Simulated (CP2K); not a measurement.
**C2H6Al (SMILES [CH2][AlH][CH3]): PM3**

What is the vertical electron affinity of C2H6Al at PM3? 

The results are computed with CP2K 2026.2.

3 further runs of the same task are left out: 2 that didn't finish, 1 set aside as unsound or not needed.

## (1) Starting point

C2H6Al has 9 atoms, charge 0, and is taken as a doublet. SMILES: `[CH2][AlH][CH3]`. Geometry: relaxed at PBE0-D4/def2-TZVP. This is one conformer, not always the lowest.

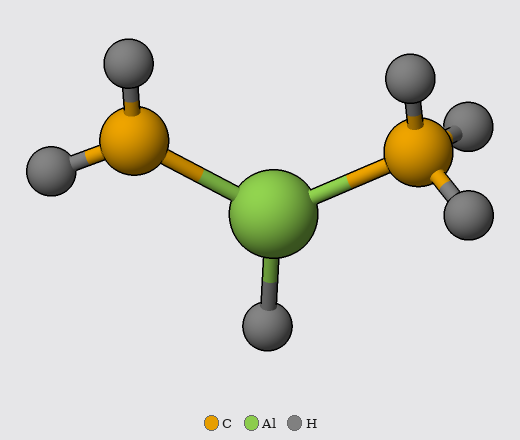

Viewed from a chosen angle; carbon amber, aluminium green, hydrogen grey.

## (2) Energy and forces at PM3

Input file mol.inp:

```
&FORCE_EVAL
   METHOD QS
   &DFT
      MULTIPLICITY 2
      UKS T
      ! Quickstep
      &QS
         METHOD PM3
         EPS_DEFAULT 1.0E-10
         &SE
            &COULOMB
               CUTOFF [angstrom] 50
               RC_RANGE [angstrom] 0
            &END COULOMB
            &EXCHANGE
               CUTOFF [angstrom] 50
               RC_RANGE [angstrom] 0
            &END EXCHANGE
         &END SE
      &END QS
      &POISSON
         PERIODIC NONE
         POISSON_SOLVER ANALYTIC
      &END POISSON
      ! self-consistent field
      &SCF
         SCF_GUESS ATOMIC
         EPS_SCF 1.0E-07
         MAX_SCF 100
         ADDED_MOS 8
         &DIAGONALIZATION
            ALGORITHM STANDARD
         &END DIAGONALIZATION
         &MIXING
            METHOD DIRECT_P_MIXING
            ALPHA 0.4
         &END MIXING
      &END SCF
      &PRINT
         &MOMENTS
            PERIODIC F
            REFERENCE COM
            MAX_MOMENT 1
         &END MOMENTS
         &MO ON
            ENERGIES T
            OCCUPATION_NUMBERS T
            NDIGITS 6
            &EACH
               QS_SCF 0
            &END EACH
            ADD_LAST NUMERIC
         &END MO
         &HIRSHFELD OFF
         &END HIRSHFELD
      &END PRINT
   &END DFT
   ! atoms, cell and kinds
   &SUBSYS
      &CELL
         ABC 15.2 15.9 15.7
         PERIODIC NONE
      &END CELL
      &COORD
         SCALED T
         C    0.42864145   0.55368868   0.41198408
         Al   0.50960197   0.54005346   0.50555732
         C    0.53508224   0.42912264   0.55272293
         H    0.39400987   0.50207862   0.38097134
         H    0.41182566   0.61409748   0.38357643
         H    0.55499671   0.62192138   0.54380573
         H    0.50358224   0.37807862   0.51749363
         H    0.60599013   0.41701572   0.55374841
         H    0.51297039   0.42510377   0.61902866
      &END COORD
   &END SUBSYS
   &PRINT
      &FORCES ON
      &END FORCES
   &END PRINT
&END FORCE_EVAL

&GLOBAL
   PROJECT_NAME mol
   RUN_TYPE ENERGY_FORCE
   PRINT_LEVEL MEDIUM
&END GLOBAL
```

Started as:

```
OMP_NUM_THREADS=1 cp2k.psmp -i mol.inp -o mol.out
```

Log:

```text
CP2K| version string:                                       CP2K version 2026.2
[...]
 GLOBAL| Method name                                                        CP2K
[...]
 GLOBAL| Run type                                                   ENERGY_FORCE
[...]
                             - Atoms:                                          9
[...]
                             - Spherical basis functions:                     18
[...]
 Number of electrons:                                                          9
[...]
     1 P_Mix/Diag. 0.40E+00    0.0     0.42882462        -9.4183260142 -9.42E+00
[...]
    48 DIIS/Diag.  0.17E-06    0.0     0.00000008       -13.8475791152 -2.70E-13
  *** SCF run converged in    48 steps ***
  Core-core repulsion energy [eV]:                            658.17696415734520
  Core Hamiltonian energy [eV]:                              -544.73051811390951
  Two-electron integral energy [eV]:                         -980.51647366371242
  Electronic energy [eV]:                                   -1034.98875494576555
  Total energy [eV]:                                         -376.81179078842052
  Atomic reference energy [eV]:                               379.58865602599462
  Heat of formation [kcal/mol]:                                64.03603870737882
[...]
 SE_DIPOLE| Moment [Debye]          0.21365802       0.18366682       0.19776813
 SE_DIPOLE| Derivative [a.u.]       0.00000000       0.00000000       0.00000000
 ENERGY| Total FORCE_EVAL ( QS ) energy [hartree]            -13.847579115225212
 FORCES| Atomic forces [hartree/bohr]
 FORCES|   Atom     x               y               z               |f|
 FORCES|      1  5.07830992E-03 -6.75026384E-04  6.05427994E-03   7.93090146E-03
 FORCES|      2 -1.27629210E-02 -1.12542905E-02 -1.29543682E-02   2.13861371E-02
 FORCES|      3 -1.37811893E-03  8.90426359E-03 -3.00286761E-03   9.49749102E-03
 FORCES|      4  7.62688058E-03  4.90839876E-03  8.12415766E-03   1.21763551E-02
 FORCES|      5  5.48505143E-03 -7.17299293E-03  7.48787411E-03   1.17305531E-02
 FORCES|      6 -1.89918113E-03 -4.19706579E-03 -1.56128890E-03   4.86414157E-03
 FORCES|      7  6.40405394E-04  4.64887630E-03  7.40806050E-05   4.69336318E-03
 FORCES|      8 -1.71733464E-03  2.36333330E-03 -1.99369348E-03   3.53686249E-03
 FORCES|      9 -1.07309163E-03  2.47450365E-03 -2.22817416E-03   3.49849311E-03
 FORCES| Sum    -1.94289029E-16 -8.32667268E-17  4.85722573E-17
 FORCES| Total atomic force                                       2.16889001E-16
[...]
```

Run time: 0.36 s. Hardware: 1 thread of Arm Neoverse V1, shared host.

## (3) The singlet anion at the same level

Input file run.inp:

```
&GLOBAL
  PROJECT run
  RUN_TYPE ENERGY_FORCE
  PRINT_LEVEL MEDIUM
&END GLOBAL

&FORCE_EVAL
  METHOD Quickstep
  &DFT
    CHARGE -1
    &QS
      METHOD PM3
      EPS_DEFAULT 1.0E-10
      &SE
        &COULOMB
          CUTOFF [angstrom] 50
          RC_RANGE [angstrom] 0
        &END COULOMB
        &EXCHANGE
          CUTOFF [angstrom] 50
          RC_RANGE [angstrom] 0
        &END EXCHANGE
      &END SE
    &END QS
    &POISSON
      PERIODIC NONE
      POISSON_SOLVER ANALYTIC
    &END POISSON
    &SCF
      SCF_GUESS ATOMIC
      EPS_SCF 1.0E-07
      MAX_SCF 40
      &OT
        MINIMIZER DIIS
        PRECONDITIONER FULL_ALL
      &END OT
      &OUTER_SCF
        EPS_SCF 1.0E-07
        MAX_SCF 10
      &END OUTER_SCF
    &END SCF
    &PRINT
      &MOMENTS
        PERIODIC F
        REFERENCE COM
        MAX_MOMENT 1
      &END MOMENTS
      &MO_CUBES
        NLUMO 5
        NHOMO -1
        WRITE_CUBE F
      &END MO_CUBES
      &HIRSHFELD OFF
      &END HIRSHFELD
    &END PRINT
  &END DFT
  &SUBSYS
    &CELL
      ABC 15.2 15.9 15.7
      PERIODIC NONE
    &END CELL
    &COORD
      SCALED T
      C    0.42864145   0.55368868   0.41198408
      Al   0.50960197   0.54005346   0.50555732
      C    0.53508224   0.42912264   0.55272293
      H    0.39400987   0.50207862   0.38097134
      H    0.41182566   0.61409748   0.38357643
      H    0.55499671   0.62192138   0.54380573
      H    0.50358224   0.37807862   0.51749363
      H    0.60599013   0.41701572   0.55374841
      H    0.51297039   0.42510377   0.61902866
    &END COORD
  &END SUBSYS
  &PRINT
    &FORCES ON
    &END FORCES
  &END PRINT
&END FORCE_EVAL
```

Started as:

```
OMP_NUM_THREADS=1 cp2k.psmp run.inp > run.out
```

Log:

```text
CP2K| version string:                                       CP2K version 2026.2
[...]
 GLOBAL| Method name                                                        CP2K
[...]
 GLOBAL| Run type                                                   ENERGY_FORCE
[...]
                             - Atoms:                                          9
[...]
                             - Spherical basis functions:                     18
[...]
 Number of electrons:                                                         18
[...]
     1 OT DIIS     0.15E+00    0.0     0.42937354       -11.0436836116 -1.10E+01
[...]
     8 OT DIIS     0.15E+00    0.0     0.00000003       -13.9383623602 -1.03E-12
  *** SCF run converged in     8 steps ***
  Core-core repulsion energy [eV]:                            658.17696415734520
  Core Hamiltonian energy [eV]:                              -561.91847995204057
  Two-electron integral energy [eV]:                         -951.08122544125865
  Electronic energy [eV]:                                   -1037.45909267267007
  Total energy [eV]:                                         -379.28212851532464
  Atomic reference energy [eV]:                               379.58865602599462
  Heat of formation [kcal/mol]:                                 7.06869288164972
[...]
 SE_DIPOLE| Moment [Debye]          1.63151586       1.46715566       1.65543477
 SE_DIPOLE| Derivative [a.u.]       0.00000000       0.00000000       0.00000000
 *** WARNING in qs_scf_post_se.F:140 :: Printing of MO cube files not ***
 *** implemented for Semi-Empirical method.                           ***
 ENERGY| Total FORCE_EVAL ( QS ) energy [hartree]            -13.938362360205417
 FORCES| Atomic forces [hartree/bohr]
 FORCES|   Atom     x               y               z               |f|
 FORCES|      1  3.02271054E-02 -3.04631628E-03  3.57549047E-02   4.69187719E-02
 FORCES|      2 -3.96700241E-02  6.93125514E-03 -4.76596538E-02   6.23954783E-02
 FORCES|      3  5.56929726E-03 -3.48399249E-03  8.55955892E-03   1.07898714E-02
 FORCES|      4  5.67924528E-03  6.03108419E-03  5.71521711E-03   1.00643683E-02
 FORCES|      5  2.77365104E-03 -7.76566172E-03  4.37074901E-03   9.33284999E-03
 FORCES|      6 -1.47080252E-03 -5.24836943E-03 -8.61570095E-04   5.51823746E-03
 FORCES|      7  4.21934531E-04  5.14399206E-03 -4.64855804E-04   5.18215921E-03
 FORCES|      8 -2.82886807E-03  7.46736123E-04 -2.01274570E-03   3.55123284E-03
 FORCES|      9 -7.01538767E-04  6.91272405E-04 -3.40160431E-03   3.54131700E-03
 FORCES| Sum    -8.32667268E-17 -1.94289029E-16  1.87350135E-16
 FORCES| Total atomic force                                       2.82456453E-16
[...]
```

It took 0.62 s on 1 thread of Arm Neoverse V1, shared host.

## (4) Summary of results

At PM3:

| quantity | value |
| --- | --- |
| doublet C2H6Al: total energy | -13.84758 Eh |
| doublet C2H6Al: dipole moment | 0.34 D |
| doublet C2H6Al: HOMO energy (highest over α and β) | -9.94 eV |
| doublet C2H6Al: LUMO energy (lowest over α and β) | -2.01 eV |
| doublet C2H6Al: heat of formation at this unrelaxed shape | 64.0 kcal/mol |
| doublet C2H6Al: largest force on an atom | 1.100 eV/Å |
| singlet anion: total energy | -13.93836 Eh |
| singlet anion: heat of formation at this unrelaxed shape | 7.1 kcal/mol |
| singlet anion: largest force on an atom | 3.209 eV/Å |
| vertical electron affinity (to the singlet anion) | 2.470 eV |

In words: At fixed nuclei the extra electron is bound by 2.47 eV (57 kcal/mol). The largest force (doublet C2H6Al) is 1.10 eV/Å: the shape isn't a stationary point for this species at this level. A minimal valence basis can't be trusted even for the sign of an electron affinity.
